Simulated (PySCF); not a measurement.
## Electronic structure of C3H12N2Si in real space

```xyz
18

C    -1.9259   -1.0959    0.1468
C    -1.2630    0.2734    0.1319
N    -0.1452    0.2983   -0.7991
C     0.4021    1.6326   -0.9485
N     0.8420   -0.6465   -0.4370
Si    1.9141   -0.6032    0.9110
H    -2.7920   -1.0835    0.8032
H    -1.2250   -1.8464    0.5012
H    -2.2453   -1.3630   -0.8570
H    -0.9414    0.5455    1.1505
H    -1.9763    1.0259   -0.2132
H     1.2546    1.5837   -1.6239
H    -0.3592    2.2754   -1.3880
H     0.7315    2.0668    0.0061
H     1.1083   -1.1806   -1.2516
H     2.8695    0.5167    0.9200
H     1.1220   -0.5178    2.1408
H     2.6207   -1.8752    0.7952
```

Geometry: GFN2-xTB.

Theory: PySCF 2.14.0, CAM-B3LYP/def2-SVPD, SCF density, gas phase.

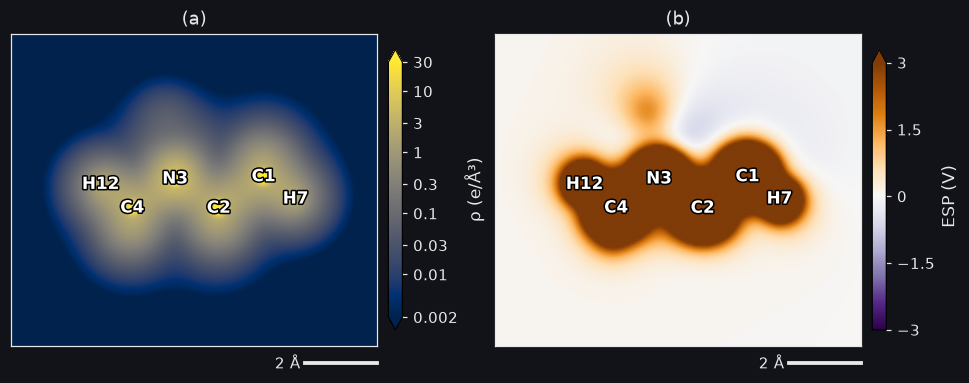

Figure 1. (a) electron density; (b) molecular electrostatic potential on the plane of atoms C1, C2 and N3.

Read the bonding off the picture.

Atoms in the plane: C, N and H. C–N (1.45 Å): ρ at the midpoint is about 2 e/Å³. C–C (1.52 Å): the density is about 1.7 e/Å³ at the midpoint. C–H (1.09 Å): ρ at the midpoint is about 1.9 e/Å³. In this plane, outside the dense part of the molecule, the potential is most negative (−0.6 V) near N5, which lies off the plane.

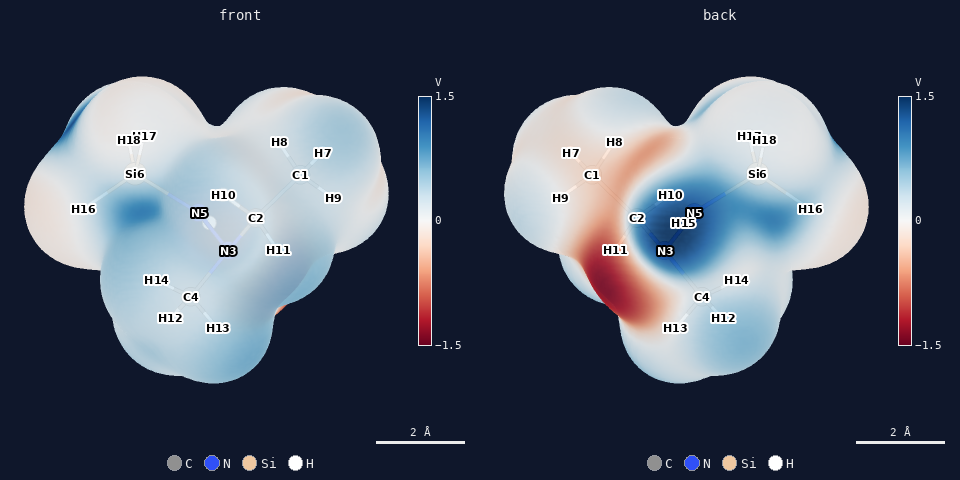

Figure 2. The molecular electrostatic potential painted on the density surface at 0.002 e/bohr³, seen from the front and from behind; red is negative and blue positive.

Where is the surface potential most negative and most positive?

The most negative region (about −1.3 V) lies over N3, the most positive (about +1.5 V) over H15. N3 is a likely acceptor of a hydrogen bond.

The TDDFT CAM-B3LYP/def2-SVPD run behind this (18 atoms in its input) took 38 s on one thread of AMD EPYC 9R14, with a peak memory of 1.1 GiB. The host was shared, so the time is rough.
